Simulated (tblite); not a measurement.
C7H7Cl: molecular dynamics (part 1 of 3)

System: C7H7Cl.
Method: GFN2-xTB Langevin dynamics, gas phase (tblite 0.8.0).

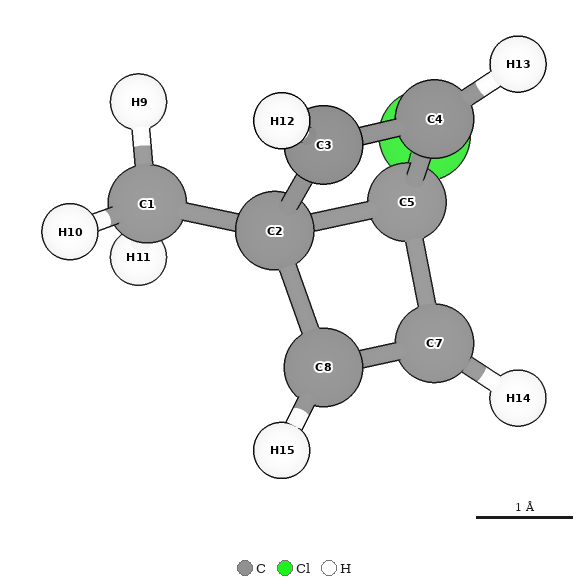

Fig. 1: The input geometry (ball-and-stick view, seen at a tilt; atoms are numbered from 1 in the order of the input).

Input file:
```
{"job": {"kind": "md", "xc": "GFN2-xTB", "basis": "xTB", "temperature": 600, "steps": 2000, "every": 50}, "charge": 0, "multiplicity": 1}
C     -1.262653     1.303869    -0.228316
C     -0.284497     0.253150     0.222678
C      1.005263     0.661521     0.915203
C      1.795562     0.004361     0.071906
C      0.650665    -0.544458    -0.748511
Cl     0.686812    -0.324970    -2.487867
C     -0.006572    -1.786654    -0.191821
C     -0.783143    -1.116198     0.653777
H     -0.737129     2.111552    -0.733392
H     -1.794139     1.711734     0.629702
H     -1.985262     0.871226    -0.917018
H      1.169700     1.235674     1.806525
H      2.852521    -0.154089    -0.021417
H      0.168838    -2.821580    -0.412798
H     -1.480381    -1.397148     1.419437
```

The first line tells a small driver script what to run in tblite; the rest is the geometry in Å.

Run on 1 CPU thread, shared host.

Launched with:
```bash
OMP_NUM_THREADS=1 python <driver script> task.json out
```

What the program printed:
```
t/fs     T/K      E/eV
    0.0   478.5   -625.79115
   25.0   291.8   -625.17327
   50.0   332.3   -625.00556
   75.0   450.4   -624.94542
  100.0   528.0   -625.00556
  125.0   619.1   -625.28968
  150.0   719.7   -625.23734
  175.0   551.3   -624.89993
  200.0   564.5   -624.77671
  225.0   435.1   -624.45048
  250.0   537.0   -624.87673
  275.0   565.6   -625.16467
  300.0   520.7   -624.96982
  325.0   415.9   -624.71851
  350.0   391.5   -624.53091
  375.0   478.1   -624.87819
  400.0   529.6   -625.00839
  425.0   427.0   -625.00786
  450.0   558.9   -625.12661
  475.0   516.7   -625.03909
  500.0   651.9   -625.06011
  525.0   580.9   -624.73766
  550.0   552.9   -624.51925
  575.0   581.2   -624.65836
  600.0   667.2   -624.94580
  625.0   580.0   -624.81490
  650.0   478.6   -624.88268
  675.0   651.5   -625.20894
  700.0   471.3   -624.60299
  725.0   549.7   -624.87417
  750.0   616.9   -624.79503
  775.0   783.5   -624.80551
  800.0   566.2   -624.47754
  825.0   596.4   -624.62276
  850.0   612.5   -624.57086
  875.0   518.1   -624.79366
  900.0   575.8   -624.91183
  925.0   572.2   -624.85105
  950.0   735.7   -624.77373
  975.0   594.8   -624.32670
 1000.0   719.2   -624.35256
```

Trajectory as extended XYZ (Å, eV, eV/Å), 41 frames, from step=0 to step=40:
```
15
Properties=species:S:1:pos:R:3:forces:R:3 step=0 time_fs=0.0 energy=-625.79115 temperature=478.5
C    -1.2627    1.3039   -0.2283   -0.0052   0.0061  -0.0011
C    -0.2845    0.2532    0.2227    0.0020   0.0053  -0.0079
C     1.0053    0.6615    0.9152    0.0037  -0.0060   0.0042
C     1.7956    0.0044    0.0719    0.0000   0.0006  -0.0092
C     0.6507   -0.5445   -0.7485    0.0003  -0.0043  -0.0031
Cl    0.6868   -0.3250   -2.4879   -0.0019   0.0020   0.0024
C    -0.0066   -1.7867   -0.1918   -0.0012  -0.0022  -0.0001
C    -0.7831   -1.1162    0.6538    0.0042   0.0034   0.0034
H    -0.7371    2.1116   -0.7334    0.0008  -0.0030  -0.0011
H    -1.7941    1.7117    0.6297    0.0016  -0.0025   0.0041
H    -1.9853    0.8712   -0.9170    0.0039  -0.0014   0.0001
H     1.1697    1.2357    1.8065   -0.0062   0.0036   0.0043
H     2.8525   -0.1541   -0.0214   -0.0037  -0.0015   0.0035
H     0.1688   -2.8216   -0.4128    0.0028  -0.0015  -0.0006
H    -1.4804   -1.3971    1.4194   -0.0012   0.0015   0.0009
15
Properties=species:S:1:pos:R:3:forces:R:3 step=1 time_fs=25.0 energy=-625.17327 temperature=291.8
C    -1.2832    1.2500   -0.1930   -1.6604   0.1559  -1.9463
C    -0.2995    0.2428    0.2473    0.2830  -1.2705  -0.5103
C     0.9701    0.8084    0.8017    1.3392  -2.1042  -0.5070
C     1.7720    0.0081    0.0478   -1.4295   0.8004   1.1021
C     0.6227   -0.6237   -0.7297    0.3046   2.1605  -0.4065
Cl    0.7536   -0.2789   -2.4666   -0.1586  -0.1063   0.0680
C    -0.0818   -1.8083   -0.2656   -0.5273  -0.5203   0.4193
C    -0.7864   -1.1645    0.6801   -0.1604  -0.8002   0.7852
H    -0.9285    1.7410   -1.1732   -0.4486  -0.3495   1.6690
H    -1.4037    1.9261    0.6462   -0.1212   0.4679  -0.3542
H    -2.3134    0.8120   -0.4415    1.3796   0.4293   0.3668
H     1.1545    1.4434    1.6290    0.0616   0.4168   0.2962
H     2.8155   -0.1720    0.0367    0.4564  -0.0476  -0.2495
H    -0.0208   -2.7695   -0.7453   -0.0712  -0.1949   0.5436
H    -1.3943   -1.5862    1.5405    0.7528   0.9627  -1.2764
15
Properties=species:S:1:pos:R:3:forces:R:3 step=2 time_fs=50.0 energy=-625.00556 temperature=332.3
C    -1.5354    1.2084   -0.1965   -0.7857  -0.1844  -1.1722
C    -0.3964    0.3039    0.1519    0.4220  -1.9572   0.9509
C     0.9176    0.7218    0.8680   -1.3324   1.5477   0.3745
C     1.7349    0.0730    0.0680   -1.4647  -1.2707  -0.8342
C     0.5192   -0.5798   -0.7701    1.9969   1.8667   0.1012
Cl    0.8290   -0.2470   -2.4583   -0.3824  -0.2231  -0.2949
C    -0.1107   -1.7987   -0.2157   -0.0728   1.4233   0.9956
C    -0.8086   -1.0695    0.6746    0.4321  -0.2025  -1.4136
H    -1.5876    1.3044   -1.3230    0.1259   0.4501   1.3327
H    -1.3994    2.0943    0.3719    0.3152   1.3030  -0.2812
H    -2.5561    0.9040    0.1347    0.8350  -0.6030  -0.2530
H     0.9340    1.4557    1.7059    0.4201  -0.8747  -0.8326
H     2.7596   -0.1036   -0.1488    0.3158   0.0594   0.3511
H     0.1823   -2.8026   -0.2732    0.0258  -0.9153  -0.2856
H    -1.5628   -1.2955    1.3460   -0.8507  -0.4193   1.2613
15
Properties=species:S:1:pos:R:3:forces:R:3 step=3 time_fs=75.0 energy=-624.94542 temperature=450.4
C    -1.6482    1.1932   -0.2442    1.3296   0.4550   0.4712
C    -0.5379    0.3098    0.1783    0.8079  -1.6741   0.1089
C     0.7095    0.7926    0.8806   -0.9453   0.7727   1.1845
C     1.5875    0.1707    0.1646   -0.9044  -2.0159  -2.5347
C     0.4869   -0.4951   -0.7798    0.9405   1.2117   1.0829
Cl    0.8592   -0.3013   -2.4996   -0.4816  -0.1416   0.4578
C    -0.0705   -1.7310   -0.1516   -0.7158  -1.8808  -1.3989
C    -0.9334   -1.1126    0.6290    0.0857   1.5480   0.7485
H    -2.0047    0.8352   -1.1454   -0.4054  -0.0593  -2.2479
H    -1.2746    2.1811   -0.1773    0.3753   1.2025  -0.9807
H    -2.4931    1.2460    0.3531   -1.4828  -0.6052   1.8695
H     0.8553    1.3545    1.7638   -0.2143   0.5539   0.5813
H     2.5931   -0.0813    0.0614    1.1557   0.1763   0.2450
H    -0.0611   -2.7993   -0.4635    0.5973   1.0345   0.4425
H    -1.5491   -1.2674    1.4882   -0.1424  -0.5777  -0.0300
15
Properties=species:S:1:pos:R:3:forces:R:3 step=4 time_fs=100.0 energy=-625.00556 temperature=528.0
C    -1.6660    1.2974   -0.3448    0.0820   0.3709  -0.5864
C    -0.6066    0.3482    0.1441   -0.1298  -0.5961   0.2330
C     0.5366    0.8592    0.9709    0.9367   0.1607   0.0951
C     1.4894    0.3285    0.2329    0.7492  -1.2675  -2.1834
C     0.5144   -0.3860   -0.7758   -0.5990   0.4903   2.3913
Cl    0.8256   -0.3863   -2.4669   -0.0524   0.3425  -0.3260
C    -0.0935   -1.6586   -0.2017    1.7828  -1.0582   0.4272
C    -0.9600   -1.1145    0.6245   -0.9115   1.9029   0.0918
H    -2.3622    0.5962   -0.8589    0.1440   1.3794  -0.0811
H    -1.2825    2.2100   -0.9034   -0.0714  -1.7310  -0.3276
H    -2.1323    1.8671    0.4475   -0.5084  -0.6992   0.7194
H     0.7183    1.3821    1.8841   -0.6990   0.2494   0.2595
H     2.5836    0.2885    0.1215   -0.8214   0.1551   0.4930
H     0.4030   -2.6338   -0.1801   -0.6156   0.2616  -0.4459
H    -1.6888   -1.3994    1.4003    0.7138   0.0393  -0.7599
15
Properties=species:S:1:pos:R:3:forces:R:3 step=5 time_fs=125.0 energy=-625.28968 temperature=619.1
C    -1.7153    1.2877   -0.3811   -1.6027   0.5192   1.1750
C    -0.6682    0.3992    0.1604    0.5996  -1.6355  -0.4042
C     0.4593    0.9707    0.9622    2.6428   0.0304   0.0440
C     1.4539    0.4052    0.1922   -1.3005   1.1992   1.1015
C     0.5207   -0.3176   -0.6842   -1.6229  -0.6608   0.7584
Cl    0.7523   -0.4747   -2.4084   -0.0655   0.3669  -0.0830
C    -0.0412   -1.6097   -0.0771   -0.7730   0.3005   0.3188
C    -1.0615   -1.0613    0.5895    1.2423   0.7211  -1.1140
H    -2.5776    0.6928   -0.7505    0.5584   0.5591   0.1132
H    -1.3884    2.0001   -1.1007    0.4578   0.1109  -0.8567
H    -2.0489    1.9471    0.4706   -0.1062  -0.7433  -0.5742
H     0.5444    1.5900    1.9026   -0.3893  -0.9260  -1.3057
H     2.5143    0.3744    0.0767    0.2468   0.2295   0.5064
H     0.2668   -2.6224   -0.2039    0.2312  -0.1968  -0.1013
H    -1.8968   -1.4743    1.1004   -0.1187   0.1255   0.4219
15
Properties=species:S:1:pos:R:3:forces:R:3 step=6 time_fs=150.0 energy=-625.23734 temperature=719.7
C    -1.7955    1.2113   -0.5331    0.8276   0.1854   0.0660
C    -0.7340    0.3653    0.1673   -0.1056  -0.9353  -1.4998
C     0.4006    0.9746    0.9351    1.3501  -1.3858  -2.9938
C     1.4122    0.4798    0.1634   -3.0015   0.0236   1.5904
C     0.4481   -0.3874   -0.5936   -0.1093  -0.0735  -0.9900
Cl    0.7398   -0.5175   -2.3585   -0.2920   0.1478   0.3924
C    -0.1006   -1.6505    0.0494   -0.0084  -0.5828  -0.3361
C    -1.1423   -1.0110    0.6163    0.9756  -1.3922   1.1755
H    -2.6390    0.6722   -0.9795    0.3737  -0.1005   0.5339
H    -1.2984    1.7304   -1.3472   -0.0150   0.2477  -0.0889
H    -2.1097    1.9413    0.2064   -0.4287   0.0764  -0.1427
H     0.3341    1.5732    1.7330   -0.0037   1.9481   2.5822
H     2.4502    0.5229    0.2099    1.1306  -0.0012  -0.0547
H     0.2873   -2.7066   -0.0976   -0.7384   1.5840   0.4180
H    -1.8049   -1.3415    1.4211    0.0453   0.2583  -0.6524
15
Properties=species:S:1:pos:R:3:forces:R:3 step=7 time_fs=175.0 energy=-624.89993 temperature=551.3
C    -1.7520    1.1423   -0.7730    0.2861   0.1642  -0.5245
C    -0.7337    0.3398    0.0846   -2.0883   1.0980   0.3003
C     0.3503    1.0970    0.8984   -2.7337   0.9604   0.5905
C     1.2756    0.4145    0.2863    4.1923  -0.6203   1.1825
C     0.3919   -0.4260   -0.5560    1.2667  -0.8764  -1.1948
Cl    0.8032   -0.5158   -2.2884   -0.2255   0.1546   0.2696
C    -0.1051   -1.6969    0.0863   -0.5865   1.9913   1.6071
C    -1.0153   -0.9712    0.8283    0.5398  -1.8105  -2.3057
H    -2.7153    0.6740   -0.9810    0.2055  -0.5425   0.4389
H    -1.3408    1.3018   -1.8389   -0.2058   0.1594   1.8475
H    -2.0172    2.0840   -0.2453    0.5276  -0.4169  -0.6156
H     0.1304    1.8178    1.7277    0.7661  -0.8548  -1.1233
H     2.3678    0.2854    0.5836   -1.3545   0.2923  -0.8953
H     0.4441   -2.6210    0.1320   -0.5245  -0.0708   0.0399
H    -1.7965   -1.3487    1.4515   -0.0654   0.3718   0.3829
15
Properties=species:S:1:pos:R:3:forces:R:3 step=8 time_fs=200.0 energy=-624.77671 temperature=564.5
C    -1.7373    1.0055   -0.9402   -0.5321  -0.7760  -0.3359
C    -0.7574    0.2415    0.0163   -1.1094   3.7525  -1.1687
C     0.2918    1.1322    0.6778   -0.9122   1.0277   1.4385
C     1.3109    0.3331    0.3693   -0.5823   1.8217  -0.4922
C     0.4632   -0.5239   -0.5099   -0.7544  -1.1910   0.1670
Cl    0.8262   -0.4838   -2.2003    0.2548  -0.4080  -0.4143
C    -0.1428   -1.6537    0.2738   -0.4580  -0.0891  -1.0482
C    -1.1855   -0.9589    0.7518    1.2506  -0.5435   0.6796
H    -2.7653    0.5836   -1.0178    0.6393  -0.0924   0.7418
H    -1.4238    0.8975   -1.9965    0.4260   0.4313   0.6322
H    -1.8795    2.0592   -0.6617    0.4335  -0.4333  -0.1205
H     0.0849    2.0639    1.2694    0.5683  -1.1788  -0.4953
H     2.3409    0.5257    0.4064    0.9629  -0.3528   0.1893
H     0.0434   -2.6446    0.0717    0.5766  -1.9555   0.4310
H    -1.6669   -1.0815    1.6966   -0.7638  -0.0128  -0.2044
15
Properties=species:S:1:pos:R:3:forces:R:3 step=9 time_fs=225.0 energy=-624.45048 temperature=435.1
C    -1.7123    0.9328   -1.1316   -0.0494  -1.5851   1.3843
C    -0.7776    0.2708   -0.0201    0.6494   3.0034  -2.5910
C     0.2890    1.1720    0.6577    1.0724  -2.9103  -1.2212
C     1.3608    0.3742    0.3251   -2.4853   1.7318   1.2194
C     0.4857   -0.5477   -0.4944   -0.2342  -1.3107   1.0150
Cl    0.8776   -0.4849   -2.1812    0.1346  -0.6062  -0.2434
C    -0.2790   -1.7911    0.2519    3.7044   0.0607  -0.0949
C    -1.1985   -0.9489    0.6262   -2.8159  -0.3854   0.9069
H    -2.5938    0.3285   -1.2904   -0.3741  -0.6189   0.4251
H    -1.2442    0.8579   -2.0705    1.0384   0.3186  -0.9949
H    -2.1223    1.9048   -0.9958    0.4412   0.8768   0.6552
H     0.2461    2.0844    1.1472   -0.3604   1.1225   0.7661
H     2.3477    0.5144    0.7354    0.0879  -0.6315  -0.6560
H     0.1120   -2.7007    0.7772   -0.4753   0.8108  -1.3207
H    -2.1794   -1.1725    0.9811   -0.3338   0.1236   0.7501
15
Properties=species:S:1:pos:R:3:forces:R:3 step=10 time_fs=250.0 energy=-624.87673 temperature=537.0
C    -1.6987    0.8582   -1.2309   -0.3469  -2.0703  -0.2190
C    -0.7652    0.3032   -0.1892   -2.0805   2.3804   1.4266
C     0.0950    1.1704    0.7715    1.1174  -2.2040  -0.0765
C     1.1630    0.3614    0.4302    1.2644   2.3743   2.7036
C     0.4777   -0.4602   -0.5126   -0.7844  -1.8335  -0.6901
Cl    0.9744   -0.6038   -2.1539    0.5143  -0.2972  -0.7407
C    -0.2572   -1.6425    0.1539    1.7482  -0.8724  -1.4479
C    -1.3114   -0.9634    0.4853   -0.7480   1.2091   0.9043
H    -2.4451    0.0727   -1.3873   -0.1468  -0.1120  -0.1486
H    -1.2581    0.9783   -2.1933    0.6659   0.5029  -0.4572
H    -2.2584    1.6772   -0.9284   -0.5132   1.7307   0.6013
H    -0.1066    1.7684    1.6913    0.1383  -0.4276  -1.3882
H     2.1793    0.2116    0.8615   -0.8803   0.4441  -0.5278
H     0.0451   -2.6415    0.0177    0.1468  -0.8869   0.4663
H    -2.1192   -1.1298    1.1783   -0.0953   0.0626  -0.4059
15
Properties=species:S:1:pos:R:3:forces:R:3 step=11 time_fs=275.0 energy=-625.16467 temperature=565.6
C    -1.7355    0.9724   -1.2381   -0.1837  -1.1372  -0.3692
C    -0.9290    0.2974   -0.1499    1.2652   0.5288   0.9808
C    -0.0474    1.1148    0.8299    0.8527  -0.7433  -1.0571
C     1.0966    0.4604    0.5352   -3.0138   0.0583  -1.2339
C     0.4329   -0.4498   -0.4778   -0.8346  -0.5836  -1.3185
Cl    1.1092   -0.7546   -2.1615   -0.1703   0.7211   0.9415
C    -0.2857   -1.6779   -0.0550   -1.5979   0.6028   1.9762
C    -1.3674   -1.0505    0.4954    1.3005  -0.1351  -1.7791
H    -2.1019    0.1437   -1.8882    0.0338   0.5938   0.3271
H    -1.1695    1.6468   -1.9105   -0.1951  -0.2617   0.8754
H    -2.5913    1.4454   -0.7617    0.0553   0.2560  -0.2864
H    -0.2610    1.9594    1.4342   -0.2070   0.1290   0.4966
H     2.1034    0.4779    0.6992    1.9214   0.2579   0.7893
H    -0.0247   -2.6978   -0.1144    0.4213  -0.6640   0.0914
H    -2.2044   -1.3900    1.1005    0.3521   0.3773  -0.4340
15
Properties=species:S:1:pos:R:3:forces:R:3 step=12 time_fs=300.0 energy=-624.96982 temperature=520.7
C    -1.7009    1.0423   -1.1840   -0.8158   1.9669   0.5436
C    -0.9611    0.2672   -0.2225    1.7328  -2.2711   1.6795
C    -0.0630    0.9960    0.7968   -2.8384   0.9709   0.0943
C     1.0652    0.5139    0.4422    2.7642  -2.7278  -0.9977
C     0.3731   -0.5278   -0.5514    2.1101   0.8664  -0.0656
Cl    1.2567   -0.8821   -2.1200   -0.7954   0.5182   0.8800
C    -0.2523   -1.7307    0.0710   -1.2672   0.7455   1.3102
C    -1.4023   -1.0755    0.3449    1.0024   0.1840  -0.7268
H    -1.7572    0.5032   -2.0796   -0.8521  -0.6204  -1.1984
H    -1.0536    1.8786   -1.3553    0.1426   0.9257  -0.5408
H    -2.6463    1.4571   -0.7445    0.5705  -0.6970  -0.7056
H    -0.3302    1.6813    1.5425   -0.4234   0.7901   0.6392
H     2.0892    0.6222    0.8597   -0.9355  -0.2642  -0.7309
H     0.0938   -2.6377    0.5414    0.2641  -0.0014  -0.7148
H    -2.3362   -1.3004    0.7678   -0.6587  -0.3857   0.5338
```

Cost: the tblite run behind this (15 atoms in its input) took 14 s of wall time on one thread of Intel Xeon Platinum 8488C, with a peak memory of 0.18 GiB. The machine was shared with other jobs.
